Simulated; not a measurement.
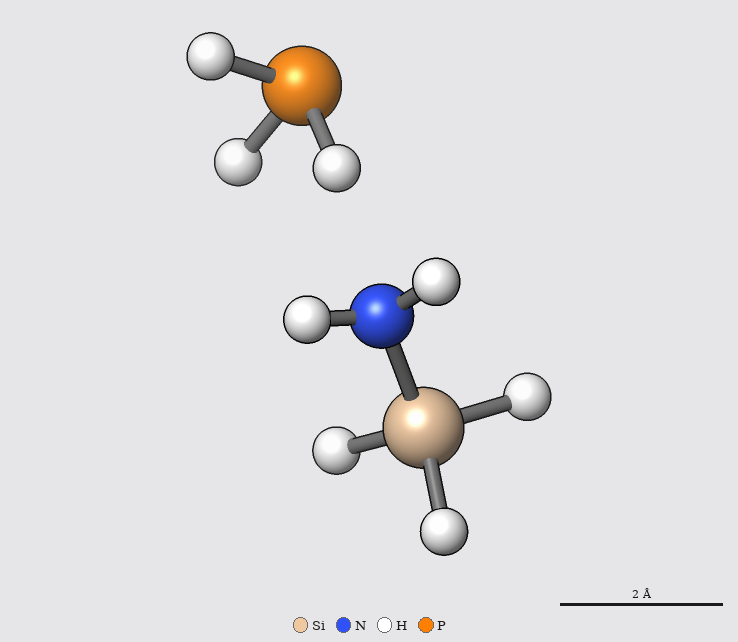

Source: calculation with the program.

Rendered structure (ball-and-stick style). Every bond is drawn as one stick, whatever its order.

What does the picture show?

It has 11 atoms: 8 hydrogen, 1 nitrogen, 1 phosphorus and 1 silicon (H8NPSi). SMILES: `N[SiH3].P`. Judged by distances it falls into 2 fragments: H5NSi, PH3. It has no ring. Among its groups: Si–H bond, Si–N bond. The point group is C1. Coordination, clear cases only: 1 Si tetrahedral; 1 P trigonal pyramidal.

Time and hardware: the run behind this (11 atoms in its input) took 37 s (wall time) on 4 threads of Arm Neoverse N1. The host was shared, and the program was a development build.
